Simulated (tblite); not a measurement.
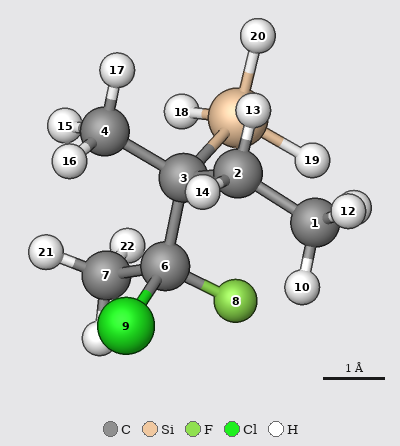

**Figure 1.** The structure as given in the input (ball-and-stick view, seen at a tilt; atoms are numbered from 1 in the order of the input).

Geometry relaxation, with input and output: C$_{6}$H$_{14}$ClFSi (part 1 of 2)

C$_{6}$H$_{14}$ClFSi, computed with GFN2-xTB geometry optimisation, gas phase (tblite 0.8.0).

It belongs to a series of runs on one base structure; here: constitutional isomer.

## Input
```
{"job": {"kind": "relax", "xc": "GFN2-xTB", "basis": "xTB"}, "charge": 0, "multiplicity": 1}
C      1.866000    -1.433400    -0.900000
C      1.474800    -0.626000     0.334800
C      0.135900     0.170300     0.302400
C     -0.107000     0.751200     1.721300
Si     0.366200     1.745800    -0.923000
C     -1.101600    -0.682200    -0.185800
C     -2.468500    -0.004200    -0.128100
F     -0.886100    -1.049000    -1.476200
Cl    -1.236000    -2.210300     0.776600
H      1.150200    -2.247300    -1.082500
H      1.908700    -0.806300    -1.794900
H      2.840500    -1.887400    -0.755000
H      2.301400     0.060100     0.575300
H      1.460700    -1.330500     1.188000
H     -0.975900     1.421300     1.775100
H     -0.268000    -0.056200     2.471600
H      0.761500     1.326200     2.075500
H     -0.830000     2.612700    -0.806100
H      0.537600     1.283200    -2.321000
H      1.574200     2.497600    -0.476300
H     -2.760800     0.276800     0.898300
H     -2.514900     0.887400    -0.753100
H     -3.233600    -0.672800    -0.506800
```

The first line tells a small driver script what to run in tblite; the rest is the geometry in Å.

Hardware: 1 CPU thread, shared host.

Launch command:
```bash
OMP_NUM_THREADS=1 python <driver script> task.json out
```

## Log
```
step      E/eV     max force
  0    -843.71123    1.351
  1    -843.78217    0.656
  2    -843.82579    0.356
  3    -843.85345    0.370
  4    -843.87485    0.364
  5    -843.88862    0.226
  6    -843.89877    0.286
  7    -843.90627    0.213
  8    -843.91128    0.179
  9    -843.91498    0.126
 10    -843.91786    0.141
 11    -843.91992    0.114
 12    -843.92133    0.105
 13    -843.92243    0.071
 14    -843.92353    0.101
 15    -843.92465    0.102
 16    -843.92563    0.092
 17    -843.92642    0.089
 18    -843.92713    0.067
 19    -843.92791    0.085
 20    -843.92882    0.079
 21    -843.92982    0.095
 22    -843.93086    0.103
 23    -843.93201    0.079
 24    -843.93328    0.081
 25    -843.93454    0.100
 26    -843.93561    0.104
 27    -843.93644    0.064
 28    -843.93717    0.063
 29    -843.93799    0.070
 30    -843.93896    0.112
 31    -843.94005    0.107
 32    -843.94115    0.066
 33    -843.94209    0.077
 34    -843.94285    0.076
 35    -843.94346    0.080
 36    -843.94396    0.056
 37    -843.94433    0.048
 38    -843.94461    0.035
 39    -843.94484    0.039
 40    -843.94509    0.037
 41    -843.94538    0.041
 42    -843.94569    0.035
 43    -843.94595    0.038
 44    -843.94617    0.033
 45    -843.94638    0.038
 46    -843.94663    0.039
 47    -843.94694    0.060
 48    -843.94729    0.060
 49    -843.94767    0.042
 50    -843.94801    0.040
 51    -843.94826    0.036
 52    -843.94846    0.030
 53    -843.94866    0.032
 54    -843.94889    0.036
 55    -843.94912    0.034
 56    -843.94932    0.036
 57    -843.94950    0.037
 58    -843.94969    0.032
 59    -843.94992    0.036
 60    -843.95016    0.039
 61    -843.95036    0.028
 62    -843.95055    0.033
 63    -843.95077    0.036
 64    -843.95105    0.056
 65    -843.95131    0.048
 66    -843.95145    0.022
 67    -843.95153    0.018
 68    -843.95158    0.019
 69    -843.95167    0.022
 70    -843.95175    0.013
 71    -843.95181    0.017
 72    -843.95185    0.019
 73    -843.95190    0.017
 74    -843.95195    0.014
 75    -843.95202    0.014
 76    -843.95210    0.022
 77    -843.95220    0.029
 78    -843.95230    0.031
 79    -843.95241    0.025
 80    -843.95251    0.019
 81    -843.95261    0.025
 82    -843.95271    0.028
 83    -843.95280    0.019
 84    -843.95287    0.016
 85    -843.95292    0.015
 86    -843.95298    0.021
 87    -843.95304    0.016
 88    -843.95308    0.012
 89    -843.95311    0.013
 90    -843.95315    0.015
 91    -843.95319    0.016
 92    -843.95323    0.016
 93    -843.95327    0.013
 94    -843.95329    0.015
 95    -843.95332    0.015
 96    -843.95335    0.015
 97    -843.95339    0.018
 98    -843.95343    0.013
 99    -843.95347    0.016
100    -843.95350    0.014
101    -843.95354    0.015
102    -843.95359    0.018
103    -843.95363    0.014
104    -843.95367    0.012
105    -843.95370    0.010
106    -843.95373    0.011
107    -843.95375    0.012
108    -843.95377    0.012
109    -843.95380    0.010
110    -843.95381    0.009
```

## Trajectory as extended XYZ (Å, eV, eV/Å), 21 of the 111 frames kept, from step=0 to step=110
```
23
Properties=species:S:1:pos:R:3:forces:R:3 step=0 energy=-843.71123
C     1.8660   -1.4334   -0.9000   -0.4960  -0.0250  -0.2690
C     1.4748   -0.6260    0.3348   -0.0920  -0.2830   0.5510
C     0.1359    0.1703    0.3024   -0.2050   0.7220  -0.4190
C    -0.1070    0.7512    1.7213   -0.0950  -0.4490   0.3350
Si    0.3662    1.7458   -0.9230    0.0460  -0.6320   0.2480
C    -1.1016   -0.6822   -0.1858    0.6990   0.8590   0.7740
C    -2.4685   -0.0042   -0.1281   -0.2020   0.3540   0.5070
F    -0.8861   -1.0490   -1.4762   -0.0200  -0.1430  -0.3000
Cl   -1.2360   -2.2103    0.7766    0.1100   0.0520  -0.0540
H     1.1502   -2.2473   -1.0825    0.2350   0.3100   0.0420
H     1.9087   -0.8063   -1.7949   -0.0400  -0.0990   0.1740
H     2.8405   -1.8874   -0.7550    0.0930   0.0250   0.0770
H     2.3014    0.0601    0.5753   -0.3430   0.1080  -0.1840
H     1.4607   -1.3305    1.1880   -0.2530   0.1540  -0.2170
H    -0.9759    1.4213    1.7751    0.2800  -0.2580  -0.1990
H    -0.2680   -0.0562    2.4716    0.0620   0.3750  -0.5690
H     0.7615    1.3262    2.0755   -0.2230  -0.2450  -0.3420
H    -0.8300    2.6127   -0.8061    0.2730  -0.1570  -0.0080
H     0.5376    1.2832   -2.3210   -0.0800   0.1520   0.3950
H     1.5742    2.4976   -0.4763   -0.4070  -0.2910  -0.0970
H    -2.7608    0.2768    0.8983    0.3290  -0.2100  -0.4420
H    -2.5149    0.8874   -0.7531    0.2980  -0.0310   0.0350
H    -3.2336   -0.6728   -0.5068    0.0300  -0.2890  -0.0400
23
Properties=species:S:1:pos:R:3:forces:R:3 step=6 energy=-843.89877
C     1.8446   -1.4233   -0.8933   -0.0810  -0.0300  -0.0830
C     1.4461   -0.6256    0.3437    0.0180  -0.0610   0.0550
C     0.1350    0.1947    0.2924   -0.1170   0.0410  -0.0990
C    -0.1078    0.7386    1.7040   -0.0340  -0.0310   0.0960
Si    0.3595    1.6918   -0.8992    0.0240   0.0000  -0.0830
C    -1.0728   -0.6317   -0.1631    0.0720  -0.0910   0.0930
C    -2.4512    0.0097   -0.1156   -0.0010   0.0680   0.1130
F    -0.8848   -1.0297   -1.4600    0.0630   0.0000  -0.2790
Cl   -1.1968   -2.1743    0.7754    0.0770  -0.0720   0.1310
H     1.1477   -2.2345   -1.0855   -0.0230   0.0170   0.0030
H     1.8952   -0.8000   -1.7826   -0.0450   0.0590   0.0230
H     2.8270   -1.8676   -0.7408   -0.0040   0.0380   0.0620
H     2.2530    0.0810    0.5569   -0.0220   0.0180   0.0680
H     1.4005   -1.3240    1.1864   -0.0780   0.0550  -0.0060
H    -0.9669    1.4034    1.7451   -0.0070   0.0150  -0.0440
H    -0.2703   -0.0699    2.4194   -0.0020  -0.0090  -0.0900
H     0.7606    1.3035    2.0350    0.0290  -0.0130  -0.0120
H    -0.7892    2.5836   -0.8022   -0.1540   0.0730   0.0560
H     0.5251    1.2886   -2.2825   -0.0170  -0.1150  -0.1420
H     1.5280    2.4510   -0.4770    0.1440  -0.0110   0.1190
H    -2.7318    0.2684    0.9006    0.0420   0.0220  -0.0070
H    -2.4711    0.8941   -0.7479    0.0260   0.0150   0.0340
H    -3.1845   -0.7005   -0.4994    0.0910   0.0120  -0.0070
23
Properties=species:S:1:pos:R:3:forces:R:3 step=11 energy=-843.91992
C     1.8322   -1.4189   -0.8932    0.0080   0.0310   0.0370
C     1.4343   -0.6232    0.3455    0.0150   0.0220  -0.0040
C     0.1300    0.2018    0.2808    0.0270  -0.0420  -0.0280
C    -0.1118    0.7369    1.6961   -0.0030   0.0200  -0.0540
Si    0.3599    1.6949   -0.9156   -0.0090   0.0570  -0.0230
C    -1.0604   -0.6377   -0.1665   -0.0370  -0.0140  -0.0410
C    -2.4344    0.0112   -0.1049    0.0070  -0.0330  -0.0250
F    -0.8796   -1.0213   -1.4795   -0.0260  -0.0340   0.1060
Cl   -1.1680   -2.1771    0.7942    0.0400   0.0430  -0.0920
H     1.1380   -2.2314   -1.0880   -0.0020   0.0230   0.0050
H     1.8806   -0.7856   -1.7756   -0.0170   0.0050   0.0120
H     2.8174   -1.8539   -0.7285   -0.0230   0.0060  -0.0230
H     2.2369    0.0842    0.5691    0.0440  -0.0240   0.0450
H     1.3692   -1.3159    1.1895   -0.0170   0.0000  -0.0040
H    -0.9670    1.4045    1.7334   -0.0260   0.0420   0.0220
H    -0.2748   -0.0816    2.3958   -0.0330  -0.0060  -0.0020
H     0.7627    1.2929    2.0245    0.0070   0.0060   0.0310
H    -0.8018    2.5849   -0.7904    0.0470  -0.0190  -0.0110
H     0.5165    1.2653   -2.2998   -0.0250   0.0000   0.0090
H     1.5410    2.4287   -0.4536   -0.0090  -0.0560  -0.0100
H    -2.7157    0.2725    0.9093    0.0490  -0.0360   0.0090
H    -2.4526    0.8975   -0.7352    0.0250  -0.0080   0.0280
H    -3.1574   -0.7017   -0.4974   -0.0440   0.0190   0.0110
23
Properties=species:S:1:pos:R:3:forces:R:3 step=16 energy=-843.92563
C     1.8291   -1.4110   -0.8893    0.0090   0.0070  -0.0070
C     1.4350   -0.6180    0.3498   -0.0160  -0.0010   0.0150
C     0.1312    0.2059    0.2721   -0.0020   0.0180   0.0450
C    -0.1165    0.7422    1.6873   -0.0120   0.0060   0.0210
Si    0.3604    1.6987   -0.9251    0.0070  -0.0580   0.0260
C    -1.0584   -0.6415   -0.1707    0.0350   0.0090  -0.0280
C    -2.4305    0.0064   -0.1028    0.0150   0.0020   0.0150
F    -0.8837   -1.0343   -1.4780    0.0070   0.0120  -0.0630
Cl   -1.1480   -2.1765    0.7798   -0.0110  -0.0800   0.0450
H     1.1336   -2.2219   -1.0851   -0.0100   0.0090   0.0150
H     1.8712   -0.7767   -1.7703    0.0090   0.0230  -0.0080
H     2.8124   -1.8491   -0.7314    0.0260  -0.0020  -0.0170
H     2.2448    0.0778    0.5880   -0.0210  -0.0050   0.0020
H     1.3546   -1.3136    1.1898    0.0020  -0.0140   0.0080
H    -0.9690    1.4153    1.7334    0.0240   0.0120  -0.0280
H    -0.2870   -0.0809    2.3817   -0.0310   0.0160  -0.0090
H     0.7608    1.2888    2.0281   -0.0230  -0.0050  -0.0110
H    -0.7980    2.5866   -0.7900    0.0190   0.0260  -0.0180
H     0.5050    1.2582   -2.3065   -0.0170   0.0220  -0.0090
H     1.5487    2.4069   -0.4491    0.0160  -0.0040  -0.0360
H    -2.6958    0.2616    0.9163   -0.0070  -0.0180   0.0280
H    -2.4405    0.8984   -0.7238   -0.0150   0.0100   0.0060
H    -3.1643   -0.6962   -0.4940   -0.0050   0.0140   0.0090
23
Properties=species:S:1:pos:R:3:forces:R:3 step=22 energy=-843.93086
C     1.8303   -1.3987   -0.8862   -0.0050  -0.0190  -0.0160
C     1.4342   -0.6190    0.3601    0.0150  -0.0140   0.0090
C     0.1309    0.2014    0.2725   -0.0190   0.0090  -0.0060
C    -0.1283    0.7472    1.6819   -0.0070  -0.0040   0.0120
Si    0.3639    1.6878   -0.9289    0.0140  -0.0100  -0.0220
C    -1.0513   -0.6516   -0.1799   -0.0280  -0.0130   0.0790
C    -2.4203   -0.0002   -0.0931   -0.0440   0.0060   0.0270
F    -0.8826   -1.0336   -1.4899    0.0090   0.0030   0.0010
Cl   -1.1346   -2.2014    0.7713   -0.0180   0.0690  -0.0740
H     1.1284   -2.2049   -1.0771    0.0170  -0.0190  -0.0390
H     1.8668   -0.7578   -1.7638   -0.0050   0.0120   0.0190
H     2.8146   -1.8406   -0.7444    0.0070   0.0090   0.0220
H     2.2425    0.0722    0.6107    0.0010   0.0280   0.0130
H     1.3433   -1.3213    1.1937    0.0210  -0.0140  -0.0050
H    -0.9660    1.4390    1.7168   -0.0090  -0.0150  -0.0390
H    -0.3215   -0.0732    2.3731   -0.0240   0.0360   0.0130
H     0.7518    1.2835    2.0308    0.0070  -0.0310   0.0020
H    -0.7754    2.5989   -0.7993   -0.0160   0.0250   0.0230
H     0.4828    1.2633   -2.3162   -0.0010  -0.0190  -0.0340
H     1.5656    2.3807   -0.4695    0.0440   0.0100  -0.0170
H    -2.6746    0.2384    0.9332    0.0030   0.0000   0.0170
H    -2.4354    0.9014   -0.7009    0.0200   0.0050   0.0300
H    -3.1698   -0.6846   -0.4848    0.0190  -0.0530  -0.0150
23
Properties=species:S:1:pos:R:3:forces:R:3 step=28 energy=-843.93717
C     1.8331   -1.3872   -0.8830    0.0080   0.0120   0.0050
C     1.4329   -0.6236    0.3733    0.0030  -0.0070  -0.0160
C     0.1300    0.1967    0.2752    0.0100  -0.0150  -0.0400
C    -0.1453    0.7535    1.6759    0.0070   0.0080  -0.0190
Si    0.3736    1.6759   -0.9427    0.0020   0.0260  -0.0130
C    -1.0497   -0.6573   -0.1791   -0.0080  -0.0110  -0.0050
C    -2.4184   -0.0097   -0.0713    0.0180   0.0040  -0.0060
F    -0.8827   -1.0215   -1.4968   -0.0310   0.0310   0.0080
Cl   -1.1307   -2.2182    0.7392    0.0110  -0.0060   0.0100
H     1.1338   -2.1936   -1.0877    0.0400   0.0080  -0.0140
H     1.8618   -0.7291   -1.7482    0.0190  -0.0090   0.0020
H     2.8207   -1.8257   -0.7503   -0.0140   0.0160   0.0190
H     2.2332    0.0726    0.6392    0.0140  -0.0270  -0.0190
H     1.3417   -1.3375    1.1973   -0.0130   0.0180   0.0010
H    -0.9658    1.4650    1.6767   -0.0020   0.0350   0.0190
H    -0.3787   -0.0503    2.3732   -0.0080  -0.0130  -0.0090
H     0.7433    1.2646    2.0372    0.0040   0.0250   0.0350
H    -0.7437    2.6191   -0.7988    0.0310  -0.0410   0.0350
H     0.4542    1.2610   -2.3389   -0.0040  -0.0270   0.0360
H     1.6010    2.3483   -0.5111   -0.0100  -0.0280  -0.0250
H    -2.6582    0.2082    0.9640   -0.0450  -0.0310  -0.0310
H    -2.4254    0.9068   -0.6564   -0.0450   0.0040   0.0110
H    -3.1652   -0.6910   -0.4768    0.0140   0.0290   0.0170
23
Properties=species:S:1:pos:R:3:forces:R:3 step=33 energy=-843.94209
C     1.8406   -1.3748   -0.8812    0.0160  -0.0110  -0.0060
C     1.4308   -0.6266    0.3796   -0.0060   0.0050   0.0070
C     0.1320    0.1961    0.2721   -0.0060   0.0120   0.0410
C    -0.1571    0.7661    1.6675   -0.0040  -0.0090   0.0050
Si    0.3844    1.6643   -0.9560    0.0020  -0.0320   0.0210
C    -1.0491   -0.6577   -0.1809   -0.0060   0.0340  -0.0040
C    -2.4173   -0.0145   -0.0526   -0.0440  -0.0130   0.0040
F    -0.8983   -1.0023   -1.5058    0.0190   0.0060   0.0080
Cl   -1.1215   -2.2330    0.7137    0.0180   0.0160   0.0110
H     1.1552   -2.1858   -1.1074   -0.0340  -0.0020   0.0160
H     1.8686   -0.7054   -1.7369    0.0500   0.0000  -0.0170
H     2.8285   -1.8074   -0.7424    0.0450   0.0050  -0.0080
H     2.2347    0.0615    0.6544   -0.0060   0.0160  -0.0070
H     1.3331   -1.3431    1.1997   -0.0250  -0.0120  -0.0010
H    -0.9614    1.4984    1.6496    0.0420  -0.0040   0.0080
H    -0.4301   -0.0304    2.3603    0.0150  -0.0030  -0.0220
H     0.7343    1.2556    2.0563   -0.0300  -0.0070  -0.0340
H    -0.7092    2.6222   -0.7762   -0.0260   0.0160   0.0160
H     0.4276    1.2405   -2.3482   -0.0140  -0.0240  -0.0200
H     1.6341    2.3090   -0.5585    0.0370   0.0030  -0.0030
H    -2.6686    0.1687    0.9852    0.0130   0.0160   0.0360
H    -2.4364    0.9167   -0.6135   -0.0150  -0.0010   0.0140
H    -3.1594   -0.6912   -0.4686   -0.0410  -0.0100  -0.0650
23
Properties=species:S:1:pos:R:3:forces:R:3 step=38 energy=-843.94461
C     1.8484   -1.3714   -0.8810    0.0040   0.0070   0.0030
C     1.4292   -0.6279    0.3813   -0.0040   0.0050  -0.0050
C     0.1311    0.1975    0.2734   -0.0110   0.0050  -0.0200
C    -0.1616    0.7695    1.6653    0.0070   0.0000   0.0040
Si    0.3897    1.6580   -0.9595   -0.0020   0.0130  -0.0120
C    -1.0527   -0.6521   -0.1813   -0.0020  -0.0260   0.0190
C    -2.4264   -0.0187   -0.0447    0.0100   0.0060  -0.0070
F    -0.9013   -0.9904   -1.5068    0.0040  -0.0030  -0.0100
Cl   -1.1142   -2.2340    0.7066   -0.0050   0.0190   0.0020
H     1.1614   -2.1810   -1.1124    0.0170   0.0150   0.0050
H     1.8856   -0.6987   -1.7348    0.0120  -0.0080   0.0050
H     2.8394   -1.7989   -0.7395   -0.0130  -0.0180   0.0090
H     2.2329    0.0596    0.6584   -0.0190   0.0090   0.0220
H     1.3250   -1.3471    1.1988    0.0050   0.0010  -0.0170
H    -0.9536    1.5137    1.6415   -0.0150  -0.0130   0.0060
H    -0.4480   -0.0258    2.3528    0.0110   0.0030   0.0090
H     0.7294    1.2523    2.0592    0.0280  -0.0130  -0.0040
H    -0.6973    2.6229   -0.7614    0.0070   0.0040  -0.0050
H     0.4125    1.2253   -2.3513   -0.0180   0.0010   0.0110
H     1.6535    2.2915   -0.5817   -0.0020  -0.0090  -0.0090
H    -2.6743    0.1529    0.9975   -0.0070  -0.0250  -0.0240
H    -2.4485    0.9209   -0.5915   -0.0070   0.0120   0.0080
H    -3.1650   -0.6909   -0.4787    0.0020   0.0150   0.0110
23
Properties=species:S:1:pos:R:3:forces:R:3 step=44 energy=-843.94617
C     1.8572   -1.3648   -0.8788    0.0000  -0.0030   0.0000
C     1.4265   -0.6246    0.3815    0.0100  -0.0100   0.0010
C     0.1277    0.1991    0.2710    0.0100  -0.0100  -0.0130
C    -0.1618    0.7712    1.6632    0.0010  -0.0090  -0.0010
Si    0.3909    1.6559   -0.9643   -0.0090   0.0100  -0.0090
C    -1.0551   -0.6516   -0.1829   -0.0070   0.0130  -0.0180
C    -2.4298   -0.0202   -0.0427   -0.0070   0.0010   0.0050
F    -0.9020   -0.9868   -1.5098   -0.0100  -0.0150   0.0070
Cl   -1.1121   -2.2308    0.7042   -0.0170  -0.0180   0.0040
H     1.1692   -2.1716   -1.1146   -0.0080   0.0070  -0.0160
H     1.9053   -0.6939   -1.7332    0.0090   0.0070   0.0080
H     2.8432   -1.8016   -0.7303   -0.0050   0.0110   0.0230
H     2.2226    0.0650    0.6739    0.0120  -0.0030  -0.0060
H     1.3189   -1.3511    1.1913   -0.0060   0.0010   0.0160
H    -0.9512    1.5179    1.6399    0.0030   0.0130   0.0100
H    -0.4541   -0.0207    2.3513    0.0110  -0.0280   0.0130
H     0.7355    1.2427    2.0565   -0.0020   0.0210   0.0010
H    -0.6857    2.6299   -0.7544    0.0120   0.0100  -0.0050
H     0.3896    1.2151   -2.3530   -0.0120   0.0080  -0.0040
H     1.6683    2.2733   -0.6045   -0.0160  -0.0070  -0.0100
H    -2.6809    0.1293    1.0014    0.0000   0.0050   0.0140
H    -2.4570    0.9300   -0.5708    0.0190   0.0000   0.0020
H    -3.1698   -0.6848   -0.4848    0.0130  -0.0050  -0.0220
23
Properties=species:S:1:pos:R:3:forces:R:3 step=50 energy=-843.94801
C     1.8667   -1.3585   -0.8745    0.0000   0.0000   0.0070
C     1.4239   -0.6233    0.3832   -0.0160   0.0070   0.0040
C     0.1246    0.1986    0.2668   -0.0080   0.0000   0.0330
C    -0.1595    0.7684    1.6626    0.0010   0.0170  -0.0050
Si    0.3846    1.6538   -0.9734   -0.0040  -0.0250   0.0140
C    -1.0594   -0.6525   -0.1848    0.0050   0.0040   0.0060
C    -2.4331   -0.0201   -0.0401    0.0100  -0.0050  -0.0070
F    -0.9108   -0.9934   -1.5108    0.0070   0.0080   0.0200
Cl   -1.1229   -2.2321    0.7040    0.0100  -0.0100   0.0060
H     1.1742   -2.1556   -1.1286    0.0000  -0.0070  -0.0070
H     1.9375   -0.6842   -1.7247    0.0140   0.0190   0.0150
H     2.8449   -1.8032   -0.7035    0.0070  -0.0170  -0.0200
H     2.2165    0.0670    0.6853    0.0020  -0.0160  -0.0150
H     1.3096   -1.3524    1.1903    0.0000   0.0060   0.0020
H    -0.9454    1.5198    1.6477   -0.0190  -0.0350   0.0000
H    -0.4449   -0.0272    2.3519    0.0100   0.0280  -0.0250
H     0.7400    1.2423    2.0504   -0.0080  -0.0080  -0.0020
H    -0.6688    2.6486   -0.7502   -0.0100   0.0070   0.0070
H     0.3533    1.2098   -2.3597   -0.0110   0.0000  -0.0210
H     1.6756    2.2518   -0.6364    0.0130   0.0060  -0.0030
H    -2.6900    0.1043    1.0066   -0.0050   0.0070  -0.0150
H    -2.4554    0.9423   -0.5463    0.0130  -0.0070   0.0060
H    -3.1658   -0.6771   -0.5058   -0.0100   0.0200   0.0020
```

The GFN2-xTB geometry optimisation behind this (23 atoms in its input) needed 1.9 s on one thread of Arm Neoverse N1, with a peak memory of 0.18 GiB. The machine was shared with other jobs.
